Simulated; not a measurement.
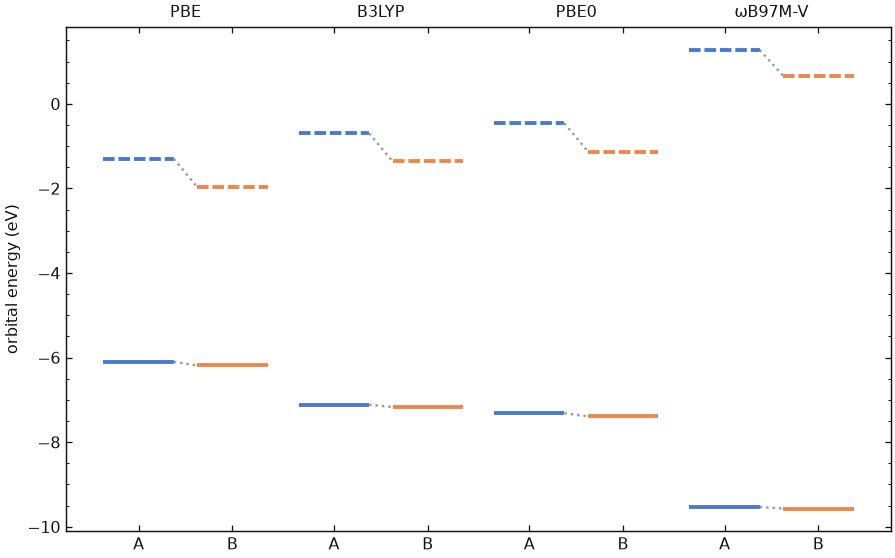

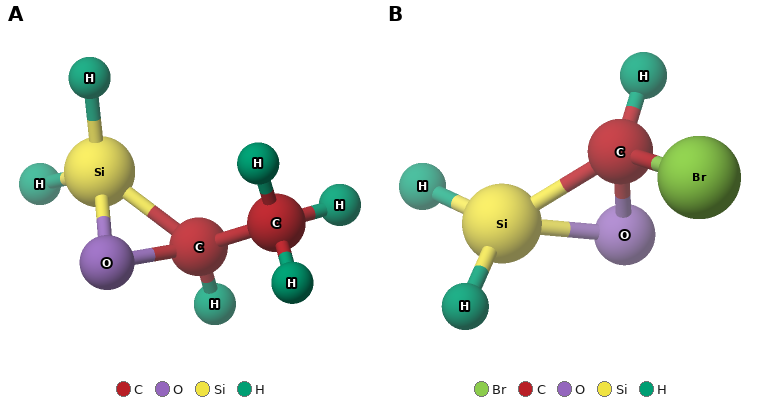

One change: A, C₂H₆OSi (SMILES C[C@H]1O[SiH2]1), becomes B, CH₃BrOSi (SMILES Br[C@H]1O[SiH2]1). CH₃ on C is replaced by Br. HOMO (solid) and LUMO (dashed) computed in def2-TZVPP at PBE0-D4/def2-TZVP geometries, both minima by their frequencies, gas phase. Empty levels above zero depend strongly on the basis.

### What does the change do to HOMO and LUMO?

PBE: the HOMO falls by 0.09 eV, the LUMO falls by 0.67 eV, and the separation goes from 4.80 to 4.22 eV. B3LYP: the HOMO falls by 0.05 eV, the LUMO falls by 0.66 eV, and the separation goes from 6.42 to 5.81 eV. PBE0: the HOMO falls by 0.08 eV, the LUMO falls by 0.67 eV, and the separation goes from 6.86 to 6.26 eV. ωB97M-V: the HOMO falls by 0.04 eV, the LUMO falls by 0.61 eV, and the separation goes from 10.81 to 10.23 eV.

### Do the functionals agree on the effect?

They agree on the direction for both levels; the HOMO shift lies between −0.09 and −0.04 eV and the LUMO shift between −0.67 and −0.61 eV, while the separations themselves differ by up to 6.0 eV between functionals.
